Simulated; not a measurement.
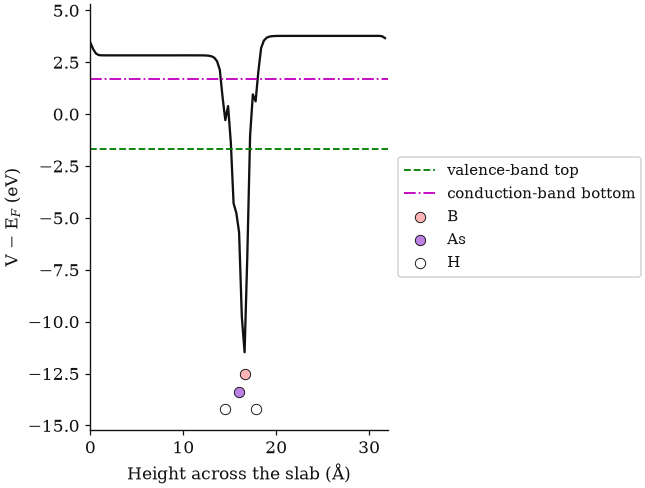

Plane-averaged electrostatic potential energy of an electron across the slab; circles at the bottom mark the heights of the atoms (positions after relaxation).

System: BAsH2 (slab), 4 atoms in the cell, chair type. Starting structure of the relaxation:

```
B As H
1.0
     3.39904    0.00000    0.00000
    -1.69952    2.94365    0.00000
     0.00000    0.00000   32.00000
B As H
1 1 2
Cartesian
  0.0000 1.9624 16.2906
  1.6995 0.9812 15.6940
  0.0000 1.9624 17.4967
  1.6995 0.9812 14.1687
```

DFT PBE+D3(BJ), scalar-relativistic, plane waves, PAW, no spin polarisation, 9×9×1 k mesh, 420 eV cutoff, Gaussian smearing of 0.02 eV.

### What are the ionisation potential and the electron affinity of the slab?

From the vacuum level at the right face the ionisation potential is 5.47 eV and the electron affinity 2.07 eV; at the left face they are 4.54 and 1.13 eV. The slab's gap, their difference before rounding, is 3.41 eV.

### How thick are slab and vacuum?

The outermost atoms are 3.3 Å apart, which leaves 28.7 Å of vacuum in a cell 32.0 Å high.

### Do the two faces differ, and what does that say about the slab's dipole?

The vacuum levels differ by 0.94 eV, so the slab carries a dipole along its normal.

Run time: the PBE+D3(BJ) cell relaxation behind this (4 atoms in its input) took 14 s on one thread (processor not recorded). The program was a development build.
